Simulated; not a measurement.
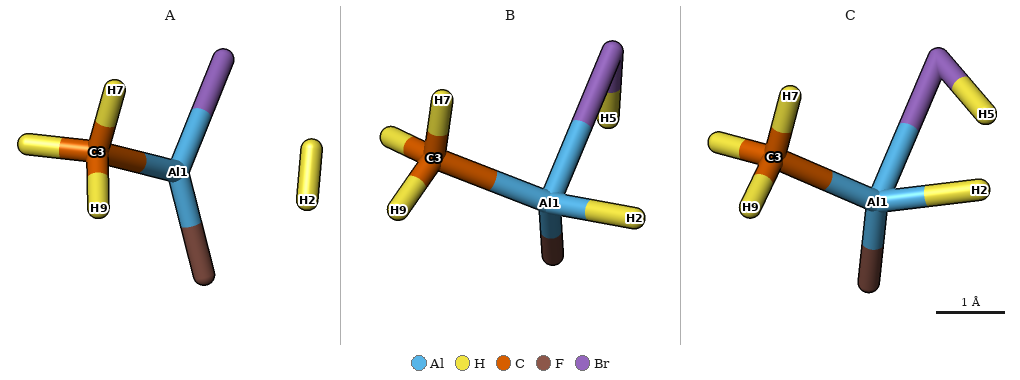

Three geometries of CH₅AlBrF: a saddle point and the two minima that it joins, in shuffled order. A stick model, seen at a tilt. Sticks join atoms that are closer than about 1.2 times the sum of their covalent radii (a little more with hydrogen).

Stationary points at PBE0-D4/def2-TZVP, single-point energies with CCSD(T)/CBS, BLYP-D4, SPW92 (LDA), wB97X-V (def2-TZVPP where no basis is named). The energies are electronic, without zero-point or thermal terms, and both ends are the minima reached downhill from the saddle, with any fragments still in contact. CCSD(T)/CBS stands for a frozen-core estimate: MP2 correlation extrapolated from def2-TZVPP and def2-QZVPP, CCSD(T) minus MP2 from the smaller set.

Identify the saddle point and describe the reaction.

Answer. Frame C is the saddle point. Counted by bonded pieces, B holds CH₄AlF + HBr and A holds CH₃AlBrF + H₂. From B over the saddle to A, bonds form: Al–Br (2.83 → 2.75 → 2.26 Å), H–H (3.73 → 1.51 → 0.75 Å). Bonds break: Al–H (1.58 → 1.63 → 2.35 Å), Br–H (1.43 → 1.50 → 3.17 Å). The saddle has one imaginary mode, 283i cm⁻¹. With CCSD(T)/CBS the barrier is 5.7 kcal/mol from B and 36.5 kcal/mol from A, and A lies 30.8 kcal/mol below B. By Pauling bond orders of the changing bonds the saddle lies closer to B, the higher end, as Hammond's postulate suggests.

```tsv
level	barrier from B (kcal/mol)	barrier from A (kcal/mol)	A less B (kcal/mol)
CCSD(T)/CBS	5.7	36.5	−30.8
BLYP-D4	2.9	32.5	−29.6
SPW92 (LDA)	−0.7	26.8	−27.4
wB97X-V	5.9	35.6	−29.7
```

Against CCSD(T)/CBS, wB97X-V comes closest on the barrier from B (+0.2 kcal/mol) and SPW92 (LDA) misses most (−6.4 kcal/mol).

Timing: 12 of the runs behind this (inputs of 9 atoms) took 1.1 s to 2 min of wall time each (median 4.2 s), on 4 threads of Arm Neoverse V2. Of these: BLYP-D4/def2-TZVPP (3 runs), 1.9 s each; wB97X-V/def2-TZVPP (3 runs), 6.5 to 7 s each; PBE0-D4/def2-TZVP vibrational analysis (3 runs), 1.9 to 2 min each. Launch command: `dft run in.yaml --threads 4 --pin off --events-out ev --progress --plain --max-ram 9574MiB`. The times give a sense of scale, and aren't a controlled comparison. The hosts were shared with other jobs. The program was a development build.
